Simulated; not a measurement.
# C2H2F2OSi: molecular dynamics

Aim: follow the molecule's vibrations and see whether its bonds hold. The start is relaxed first. Runs: 40 steps of 2 fs under a Nosé-Hoover thermostat at 500 K; 400 steps of 0.25 fs under a Nosé-Hoover thermostat at 400 K. SMILES of the start: FC=C1O[SiH]1F.

All numbers below are computed with an electronic-structure code (RKS PBE/def2-SVP).

## Step 1: The structure to begin with

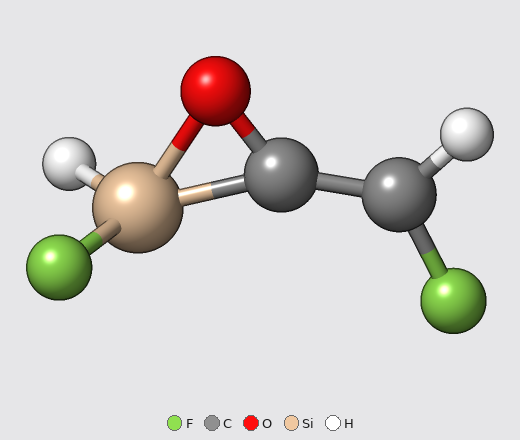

Start, viewed from a chosen angle; fluorine green, carbon grey, oxygen red, silicon light orange, hydrogen white.

As a file:

```xyz
8

F     2.4102   -0.3242   -0.5757
C     1.1434    0.0564   -1.0569
C     0.0479    0.0302   -0.3095
O    -1.1340    0.3118   -0.5115
Si   -0.8415   -0.2097    1.0820
F    -1.0656    1.0847    2.0359
H     1.2134    0.3446   -2.0937
H    -1.6816   -1.3508    1.3735
```

## Step 2: Relaxing the start

Input file input.yaml:

```yaml
crystal:
  periodic: [false, false, false]
  atoms:
    - { symbol: F, position_ang: [2.4102, -0.3242, -0.5757] }
    - { symbol: C, position_ang: [1.1434, 0.0564, -1.0569] }
    - { symbol: C, position_ang: [0.0479, 0.0302, -0.3095] }
    - { symbol: O, position_ang: [-1.134, 0.3118, -0.5115] }
    - { symbol: Si, position_ang: [-0.8415, -0.2097, 1.082] }
    - { symbol: F, position_ang: [-1.0656, 1.0847, 2.0359] }
    - { symbol: H, position_ang: [1.2134, 0.3446, -2.0937] }
    - { symbol: H, position_ang: [-1.6816, -1.3508, 1.3735] }
basis:
  gaussian: { orbitals: def2-SVP }
hamiltonian:
  xc: pbe
relax:
  f_tol: 0.02
  max_steps: 40
scf:
  lower_state_search: "off"
```

The run is started by

```sh
dft run input.yaml --threads 4 --pin off --max-ram 5120MiB --backend cpu --events-out ev --progress --plain --runs-dir out
```

The program printed, shortened:

```text
Warning: RAYON_NUM_THREADS=4 ignored (pool sized by the plan → 4); use --threads N
[...]
Functional definition: PBE
[...]
1067 factors; their error is unknown
[...]
mean field -17439.85226915 eV, -640.9027497349 hartree, gradient 1.1e-6 eV, S^2 0.000000; 0 other end points of the search recorded, 0 dependent functions left out
[...]
reference -17439.85229710 eV, -640.9027507620 hartree; 27, 27 occupied and 71, 71 virtual orbitals, 1067 factors
relax step   1: F+E_penalty+E_count = -17439.85226915 eV  Δ(F+E_penalty+E_count) = +0.000e0 eV  max|allowed force component| = 9.447e0 eV/Å  Δτ_max = 0.0000 Å  (20 SCF iters, accepted)
[...]
relax step   4: F+E_penalty+E_count = -17440.94372927 eV  Δ(F+E_penalty+E_count) = -2.465e-2 eV  max|allowed force component| = 4.686e-1 eV/Å  Δτ_max = 0.1027 Å  (20 SCF iters, accepted)
[...]
relax step   7: F+E_penalty+E_count = -17440.97887768 eV  Δ(F+E_penalty+E_count) = -6.007e-4 eV  max|allowed force component| = 1.086e-1 eV/Å  Δτ_max = 0.0299 Å  (22 SCF iters, accepted)
[...]
relax step  10: F+E_penalty+E_count = -17440.98133287 eV  Δ(F+E_penalty+E_count) = -1.783e-4 eV  max|allowed force component| = 2.379e-2 eV/Å  Δτ_max = 0.0074 Å  (23 SCF iters, accepted)
[...]
relax step  11: F+E_penalty+E_count = -17440.97977367 eV  Δ(F+E_penalty+E_count) = +1.559e-3 eV  max|allowed force component| = 2.144e-1 eV/Å  Δτ_max = 0.0092 Å  (23 SCF iters, rejected (line search))
[...]
relax step  12: F+E_penalty+E_count = -17440.98140207 eV  Δ(F+E_penalty+E_count) = -6.920e-5 eV  max|allowed force component| = 8.189e-3 eV/Å  Δτ_max = 0.0046 Å  (24 SCF iters, accepted)
Total energy: -17440.98143077 eV, -640.9442456590 hartree
Atom 0 at     2.471258    -0.323810    -0.658634 Å, force     0.003803    -0.001105     0.000051 eV/Å
Atom 1 at     1.251126     0.033602    -1.095580 Å, force    -0.000913    -0.002777     0.003796 eV/Å
Atom 2 at     0.181428    -0.002559    -0.290775 Å, force     0.003167     0.000322    -0.008189 eV/Å
Atom 3 at    -1.183130     0.347546    -0.591912 Å, force     0.001800     0.001916     0.003561 eV/Å
Atom 4 at    -0.988277    -0.132959     1.042554 Å, force    -0.000064    -0.000459    -0.005572 eV/Å
Atom 5 at    -1.155805     1.013462     2.178392 Å, force    -0.003538     0.003702     0.003454 eV/Å
Atom 6 at     1.218565     0.352090    -2.151483 Å, force    -0.004021     0.001434     0.000438 eV/Å
Atom 7 at    -1.702964    -1.344372     1.511538 Å, force    -0.000233    -0.003033     0.002461 eV/Å
Dipole moment:    -0.166674    -0.222009     0.122883 e Å
Checks for a lower state left out: stability, starts, cluster_reference, orbital_swaps, neighbouring_geometries, increment
```

Wall time 15 s (4 threads of Arm Neoverse N1, shared host); peak memory 0.14 GiB.

Relaxation path:

```
step  energy from step 1 (eV)  largest force component (eV/Å)
   1                   0.0000                          9.4469
   2                  -0.7925                          4.3507
   3                  -1.0668                          1.1548
   4                  -1.0915                          0.4686
   5                  -1.1118                          0.4657
   6                  -1.1260                          0.1158
   7                  -1.1266                          0.1086
   8                  -1.1271                          0.1366
   9                  -1.1289                          0.0372
  10                  -1.1291                          0.0238
 11x                  -1.1275                          0.2144
  12                  -1.1291                          0.0082
```

Step 1 is the start. 1 step was tried and not accepted (11; marked x where the table lists them).

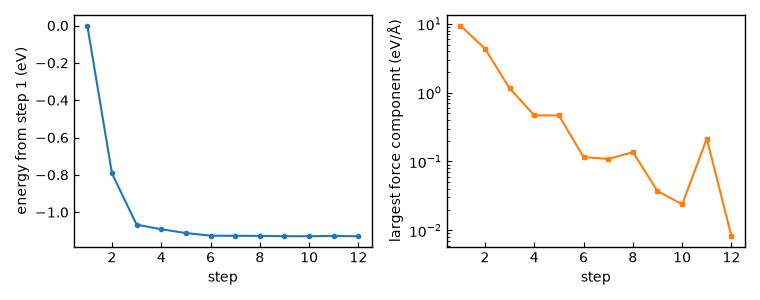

How energy and force went from step to step.

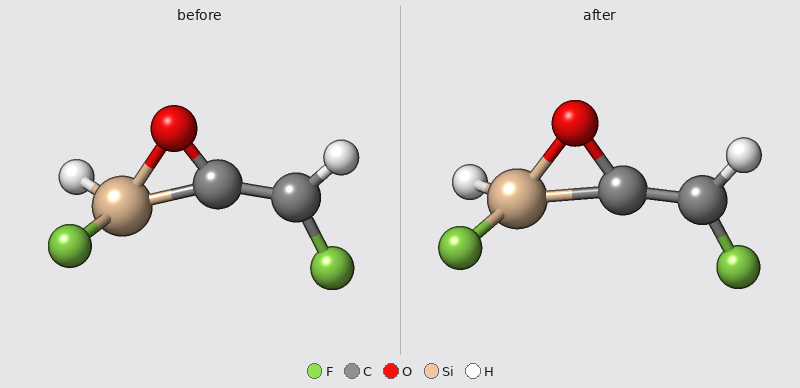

Before and after, at one scale.

After: Bond lengths: F1–C2 1.344 Å, C2–C3 1.339 Å, C3–O4 1.441 Å, C3–Si5 1.778 Å, O4–Si5 1.715 Å, Si5–F6 1.622 Å, C2–H7 1.103 Å, Si5–H8 1.483 Å. Angles: F1–C2–C3 121.5°, F1–C2–H7 114.5°, C3–C2–H7 124.0°, C2–C3–O4 128.6°, C2–C3–Si5 167.9°, O4–C3–Si5 63.4°, C3–O4–Si5 68.0°, C3–Si5–O4 48.7°, C3–Si5–F6 122.7°, C3–Si5–H8 127.9°, O4–Si5–F6 117.2°, O4–Si5–H8 118.4°, F6–Si5–H8 107.8°.

## Step 3: Run 1

40 steps of 2 fs under a Nosé-Hoover thermostat at 500 K, from the relaxed start.

Input file input.yaml:

```yaml
crystal:
  periodic: [false, false, false]
  atoms:
    - { symbol: F, position_ang: [2.471258, -0.32381, -0.658634] }
    - { symbol: C, position_ang: [1.251126, 0.033602, -1.09558] }
    - { symbol: C, position_ang: [0.181428, -0.002559, -0.290775] }
    - { symbol: O, position_ang: [-1.18313, 0.347546, -0.591912] }
    - { symbol: Si, position_ang: [-0.988277, -0.132959, 1.042554] }
    - { symbol: F, position_ang: [-1.155805, 1.013462, 2.178392] }
    - { symbol: H, position_ang: [1.218565, 0.35209, -2.151483] }
    - { symbol: H, position_ang: [-1.702964, -1.344372, 1.511538] }
basis:
  gaussian: { orbitals: def2-SVP }
hamiltonian:
  xc: pbe
md:
  timestep: 2.0
  n_steps: 40
  ensemble: nvt_nose_hoover
  temperature: 500.0
  initial_velocities: maxwell_boltzmann
  seed: 595694
scf:
  lower_state_search: "off"
```

The run is started by

```sh
dft run input.yaml --threads 4 --pin off --max-ram 5120MiB --backend cpu --events-out ev --progress --plain --runs-dir out
```

The program printed, shortened:

```text
Warning: RAYON_NUM_THREADS=4 ignored (pool sized by the plan → 4); use --threads N
[...]
[... 1 set-up line as earlier in the session ...]
[...]
1067 factors; their error is unknown
[...]
mean field -17440.98140143 eV, -640.9442445807 hartree, gradient 1.4e-6 eV, S^2 0.000000; 0 other end points of the search recorded, 0 dependent functions left out
[...]
reference -17440.98143024 eV, -640.9442456394 hartree; 27, 27 occupied and 71, 71 virtual orbitals, 1067 factors
md step     0: t =     0.00 fs  T =   500.0 K  F+E_penalty+E_count = -17440.98140143 eV  E_kin = 0.387780 eV  conserved = -17440.59362143 eV  (20 SCF iters)
[...]
md step    10: t =    20.00 fs  T =   275.3 K  F+E_penalty+E_count = -17440.80050634 eV  E_kin = 0.213478 eV  conserved = -17440.58989744 eV  (22 SCF iters)
[...]
md step    20: t =    40.00 fs  T =   174.0 K  F+E_penalty+E_count = -17440.71217594 eV  E_kin = 0.134930 eV  conserved = -17440.58906231 eV  (22 SCF iters)
[...]
Total energy: -17440.83420763 eV, -640.9388353084 hartree
Atom 0 at     2.390536    -0.286588    -0.477254 Å, force    -0.590555     0.168943    -0.492116 eV/Å
Atom 1 at     1.216930     0.094312    -1.076516 Å, force     0.980019    -0.036476     0.439352 eV/Å
Atom 2 at     0.075091    -0.039443    -0.397102 Å, force     0.394019    -0.310113     0.251156 eV/Å
Atom 3 at    -1.235227     0.326194    -0.673860 Å, force    -0.633976     0.003852     0.820280 eV/Å
Atom 4 at    -0.989684    -0.181827     1.026638 Å, force    -0.081547     0.862424    -0.401714 eV/Å
Atom 5 at    -0.937203     1.033842     2.137898 Å, force    -0.190673    -0.597411    -0.434551 eV/Å
Atom 6 at     1.342387     0.598396    -2.048610 Å, force    -0.028976    -0.173875    -0.066232 eV/Å
Atom 7 at    -1.884850    -1.259805     1.537220 Å, force     0.151689     0.082656    -0.116175 eV/Å
Dipole moment:    -0.231332    -0.234041     0.158647 e Å
Checks for a lower state left out: stability, starts, cluster_reference, orbital_swaps, neighbouring_geometries, increment
```

Run time: 36 s. Hardware: 4 threads of Arm Neoverse N1, shared host; peak memory 0.12 GiB.

## Step 4: What the atoms did

One step in 2; energies are changes from step 0:

```
time (fs)  T (K)  potential energy change (meV/atom)  conserved energy change (meV/atom)
      0.0    500                                 0.0                                0.00
      4.0    375                                12.5                                0.39
      8.0    212                                28.8                                0.92
     12.0    240                                26.0                                0.67
     16.0    304                                19.6                                0.36
     20.0    275                                22.6                                0.47
     24.0    249                                25.4                                0.56
     28.0    265                                24.0                                0.50
     32.0    232                                27.6                                0.60
     36.0    167                                34.2                                0.67
     40.0    174                                33.7                                0.57
     44.0    247                                26.7                                0.40
     48.0    268                                25.3                                0.53
     52.0    220                                30.7                                0.72
     56.0    196                                33.5                                0.73
     60.0    253                                28.1                                0.45
     64.0    296                                24.6                                0.36
     68.0    254                                29.8                                0.72
     72.0    242                                31.9                                0.88
     76.0    330                                23.9                                0.55
     80.0    396                                18.4                                0.24
```

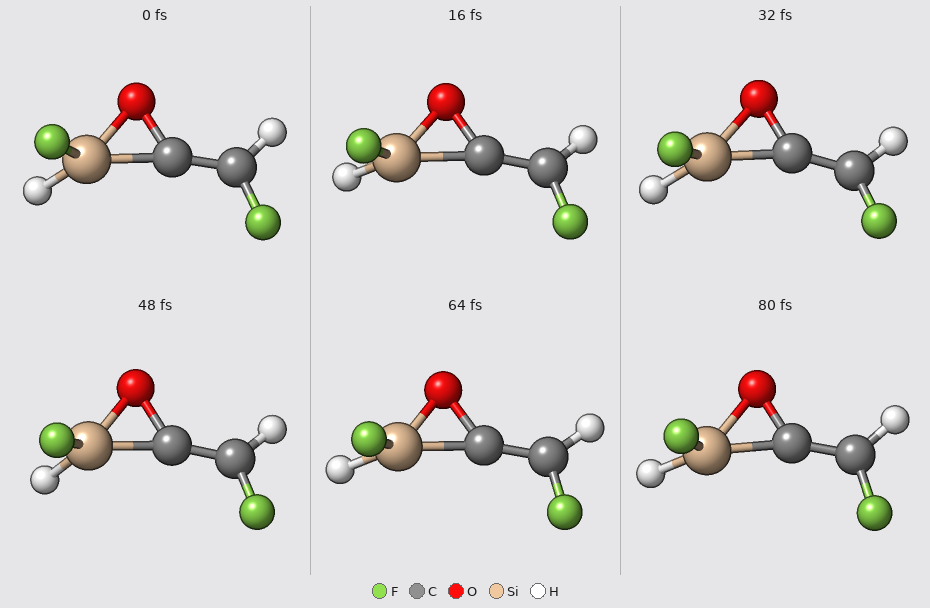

The system at six times, viewed from a chosen angle. Sticks join atoms within a bonding distance in each frame.

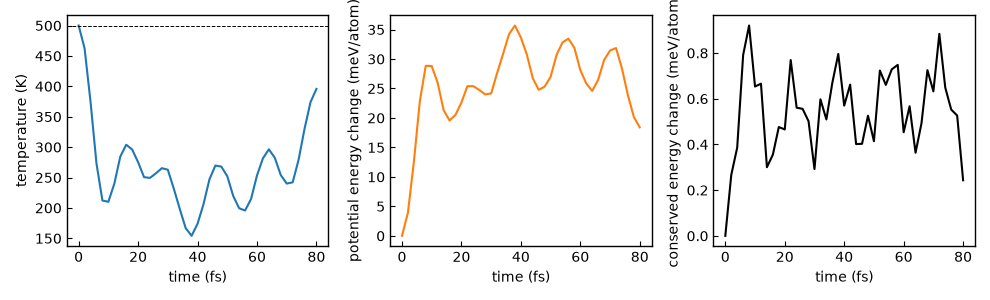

Traces against time; each panel has its own scale. The dashed line is the set temperature.

## Step 5: Frames from the trajectory

Positions (Å) and forces (eV/Å):

```xyz
8
time_fs=10.0 T=210 dE=0.2304
F     2.454   -0.289   -0.614    0.309   -0.102    0.182
C     1.247    0.005   -1.119    0.138   -0.314   -0.291
C     0.176    0.031   -0.327    0.346   -0.317    0.886
O    -1.177    0.305   -0.560   -1.091    1.041   -2.750
Si   -1.008   -0.121    1.010    0.503   -0.061    2.238
F    -1.101    1.004    2.208   -0.114   -0.557   -0.546
H     1.262    0.077   -2.216   -0.191    0.351   -0.107
H    -1.873   -1.288    1.294    0.100   -0.041    0.387
8
time_fs=20.0 T=275 dE=0.1809
F     2.449   -0.258   -0.567   -0.055   -0.087   -0.769
C     1.245   -0.042   -1.156   -0.496    0.045    1.607
C     0.186    0.042   -0.312   -0.905   -0.200   -0.677
O    -1.218    0.311   -0.654    0.842   -0.127    0.868
Si   -1.013   -0.111    1.032    0.192   -0.112   -1.584
F    -1.052    0.974    2.218   -0.146    0.395    0.345
H     1.190    0.072   -2.252    0.290    0.090    0.056
H    -1.922   -1.238    1.386    0.279   -0.003    0.155
8
time_fs=30.0 T=263 dE=0.1933
F     2.442   -0.233   -0.549   -0.009   -0.372    0.110
C     1.222   -0.084   -1.101    0.481    0.723   -0.005
C     0.131    0.035   -0.333   -0.126   -0.414   -0.260
O    -1.224    0.316   -0.715    0.030   -0.258    1.423
Si   -1.011   -0.102    1.016    0.004    0.062   -0.674
F    -1.010    0.960    2.238   -0.140    0.461   -0.084
H     1.289    0.154   -2.175   -0.265   -0.100   -0.114
H    -1.767   -1.238    1.611    0.025   -0.103   -0.395
8
time_fs=40.0 T=174 dE=0.2692
F     2.437   -0.226   -0.528    0.119   -0.382    0.495
C     1.220   -0.071   -1.049   -0.075    0.713   -1.574
C     0.081   -0.005   -0.371    1.643   -0.373    0.815
O    -1.233    0.309   -0.702   -1.244    0.204   -0.068
Si   -1.007   -0.092    0.980    0.061    0.173    1.587
F    -0.975    0.965    2.253   -0.321   -0.281   -0.968
H     1.232    0.150   -2.130    0.134   -0.046   -0.140
H    -1.602   -1.329    1.531   -0.318   -0.008   -0.147
8
time_fs=50.0 T=252 dE=0.2159
F     2.432   -0.236   -0.488   -0.568    0.027   -0.598
C     1.231   -0.008   -1.101    0.361   -0.363    0.314
C     0.121   -0.066   -0.360   -0.473    0.737   -0.450
O    -1.293    0.308   -0.678    1.091   -0.209    0.524
Si   -1.003   -0.080    0.985   -0.194   -0.696   -0.175
F    -0.955    0.960    2.226   -0.286    0.082   -0.117
H     1.258    0.116   -2.197    0.202    0.188    0.074
H    -1.671   -1.366    1.316   -0.132    0.234    0.429
8
time_fs=60.0 T=253 dE=0.2249
F     2.405   -0.247   -0.471    0.251   -0.046   -0.340
C     1.259    0.034   -1.137   -0.408   -0.456    1.069
C     0.141   -0.077   -0.379   -0.819    0.715   -0.670
O    -1.302    0.298   -0.631    1.231    0.018   -0.388
Si   -1.004   -0.090    0.989   -0.120   -1.183   -0.386
F    -0.948    0.962    2.191   -0.037    0.724    0.507
H     1.427    0.239   -2.209   -0.346    0.145    0.104
H    -1.867   -1.226    1.437    0.248    0.085    0.104
8
time_fs=70.0 T=240 dE=0.2516
F     2.388   -0.262   -0.471    0.532   -0.231   -0.034
C     1.256    0.049   -1.105   -0.690    0.512   -0.265
C     0.103   -0.040   -0.434    0.229   -0.620    1.449
O    -1.247    0.293   -0.611   -0.949    0.789   -1.762
Si   -1.006   -0.135    0.988    0.718    0.093    1.494
F    -0.943    0.995    2.174    0.056    0.111   -0.446
H     1.364    0.478   -2.116    0.119   -0.161   -0.043
H    -1.916   -1.087    1.657   -0.015   -0.494   -0.394
8
time_fs=80.0 T=396 dE=0.1472
F     2.390   -0.287   -0.477   -0.591    0.169   -0.492
C     1.217    0.094   -1.077    0.980   -0.036    0.439
C     0.075   -0.039   -0.397    0.394   -0.310    0.251
O    -1.235    0.326   -0.674   -0.634    0.004    0.820
Si   -0.990   -0.182    1.027   -0.082    0.862   -0.402
F    -0.937    1.034    2.138   -0.191   -0.597   -0.435
H     1.342    0.598   -2.049   -0.029   -0.174   -0.066
H    -1.885   -1.260    1.537    0.152    0.083   -0.116
```

Reading of run 1. Against a set 500 K the second half averages 261 K with a spread of 54 K; 28 meV/atom has gone into potential energy, and a thermostat that acts over some 100 fs has not made it up in 80 fs. The conserved energy strays from its start by at most 0.92 meV/atom, 3.6 % of the mean kinetic energy, fair for a step of 2 fs. The bonding pattern survives the run.

## Step 6: Run 2

400 steps of 0.25 fs under a Nosé-Hoover thermostat at 400 K, from the relaxed start.

input.yaml, as its differences from that of step 3:

```diff
@@ -16,8 +16,8 @@
 md:
-  timestep: 2.0
-  n_steps: 40
+  timestep: 0.25
+  n_steps: 400
   ensemble: nvt_nose_hoover
-  temperature: 500.0
+  temperature: 400.0
   initial_velocities: maxwell_boltzmann
-  seed: 595694
+  seed: 299400
 scf:
```

The run is started by

```sh
dft run input.yaml --threads 4 --pin off --max-ram 5120MiB --backend cpu --events-out ev --progress --plain --runs-dir out
```

The program printed, shortened:

```text
Warning: RAYON_NUM_THREADS=4 ignored (pool sized by the plan → 4); use --threads N
[...]
[... 1 set-up line as earlier in the session ...]
[...]
1067 factors; their error is unknown
[...]
mean field -17440.98140143 eV, -640.9442445807 hartree, gradient 1.4e-6 eV, S^2 0.000000; 0 other end points of the search recorded, 0 dependent functions left out
[...]
reference -17440.98143024 eV, -640.9442456394 hartree; 27, 27 occupied and 71, 71 virtual orbitals, 1067 factors
md step     0: t =     0.00 fs  T =   400.0 K  F+E_penalty+E_count = -17440.98140143 eV  E_kin = 0.310224 eV  conserved = -17440.67117743 eV  (20 SCF iters)
[...]
md step    20: t =     5.00 fs  T =   295.7 K  F+E_penalty+E_count = -17440.90045391 eV  E_kin = 0.229349 eV  conserved = -17440.67114120 eV  (24 SCF iters)
[...]
md step    40: t =    10.00 fs  T =   159.4 K  F+E_penalty+E_count = -17440.79445396 eV  E_kin = 0.123602 eV  conserved = -17440.67112191 eV  (15 SCF iters)
[...]
md step    60: t =    15.00 fs  T =   131.5 K  F+E_penalty+E_count = -17440.77235340 eV  E_kin = 0.101955 eV  conserved = -17440.67112208 eV  (15 SCF iters)
[...]
md step    78: t =    19.50 fs  T =   179.7 K  F+E_penalty+E_count = -17440.80892716 eV  E_kin = 0.139345 eV  conserved = -17440.67112434 eV  (16 SCF iters)
md step    79: t =    19.75 fs  T =   183.7 K  F+E_penalty+E_count = -17440.81201848 eV  E_kin = 0.142497 eV  conserved = -17440.67112714 eV  (16 SCF iters)
```

## Step 7: The log goes on: dynamics from the start

The log, continued, shortened:

```text
md step    80: t =    20.00 fs  T =   187.9 K  F+E_penalty+E_count = -17440.81520110 eV  E_kin = 0.145742 eV  conserved = -17440.67113046 eV  (25 SCF iters)
[...]
md step   106: t =    26.50 fs  T =   260.4 K  F+E_penalty+E_count = -17440.86891067 eV  E_kin = 0.201935 eV  conserved = -17440.67115140 eV  (24 SCF iters)
[...]
md step   132: t =    33.00 fs  T =   180.1 K  F+E_penalty+E_count = -17440.80346230 eV  E_kin = 0.139705 eV  conserved = -17440.67113701 eV  (24 SCF iters)
[...]
md step   158: t =    39.50 fs  T =   106.1 K  F+E_penalty+E_count = -17440.74383455 eV  E_kin = 0.082269 eV  conserved = -17440.67111553 eV  (15 SCF iters)
[...]
md step   182: t =    45.50 fs  T =   198.2 K  F+E_penalty+E_count = -17440.81226981 eV  E_kin = 0.153726 eV  conserved = -17440.67113022 eV  (24 SCF iters)
md step   183: t =    45.75 fs  T =   203.1 K  F+E_penalty+E_count = -17440.81583498 eV  E_kin = 0.157478 eV  conserved = -17440.67113165 eV  (24 SCF iters)
```

## Step 8: The output, continued: dynamics from the start

Output, continued, shortened:

```text
md step   184: t =    46.00 fs  T =   207.9 K  F+E_penalty+E_count = -17440.81942413 eV  E_kin = 0.161260 eV  conserved = -17440.67113348 eV  (24 SCF iters)
[...]
md step   205: t =    51.25 fs  T =   238.7 K  F+E_penalty+E_count = -17440.83827732 eV  E_kin = 0.185106 eV  conserved = -17440.67113215 eV  (24 SCF iters)
[...]
md step   226: t =    56.50 fs  T =   182.9 K  F+E_penalty+E_count = -17440.79006394 eV  E_kin = 0.141852 eV  conserved = -17440.67112059 eV  (24 SCF iters)
[...]
md step   247: t =    61.75 fs  T =   145.6 K  F+E_penalty+E_count = -17440.75693722 eV  E_kin = 0.112887 eV  conserved = -17440.67110048 eV  (14 SCF iters)
[...]
md step   399: t =    99.75 fs  T =   394.2 K  F+E_penalty+E_count = -17440.88593595 eV  E_kin = 0.305763 eV  conserved = -17440.67113209 eV  (24 SCF iters)
[...]
Total energy: -17440.88301611 eV, -640.9406289871 hartree
Atom 0 at     2.433941    -0.262869    -0.571005 Å, force    -0.095300    -0.125169    -0.086384 eV/Å
Atom 1 at     1.216418    -0.029844    -1.109764 Å, force     1.004005     0.182975    -0.785197 eV/Å
Atom 2 at     0.139841     0.022083    -0.338121 Å, force    -0.326784    -0.121201     0.373063 eV/Å
Atom 3 at    -1.209102     0.306746    -0.681798 Å, force    -0.450785    -0.064739     0.898582 eV/Å
Atom 4 at    -0.994790    -0.109507     1.021929 Å, force     0.232156     0.154338    -0.177054 eV/Å
Atom 5 at    -1.043414     0.987948     2.238544 Å, force    -0.208077    -0.218183    -0.563055 eV/Å
Atom 6 at     1.247874     0.155137    -2.211258 Å, force    -0.118245    -0.030142     0.459840 eV/Å
Atom 7 at    -1.644458    -1.358611     1.520493 Å, force    -0.036970     0.222121    -0.119794 eV/Å
Dipole moment:    -0.225521    -0.223425     0.122863 e Å
Checks for a lower state left out: stability, starts, cluster_reference, orbital_swaps, neighbouring_geometries, increment
```

It took 5.7 min on 4 threads of Arm Neoverse N1, shared host; peak memory 0.12 GiB.

[end of part 1 of 2]
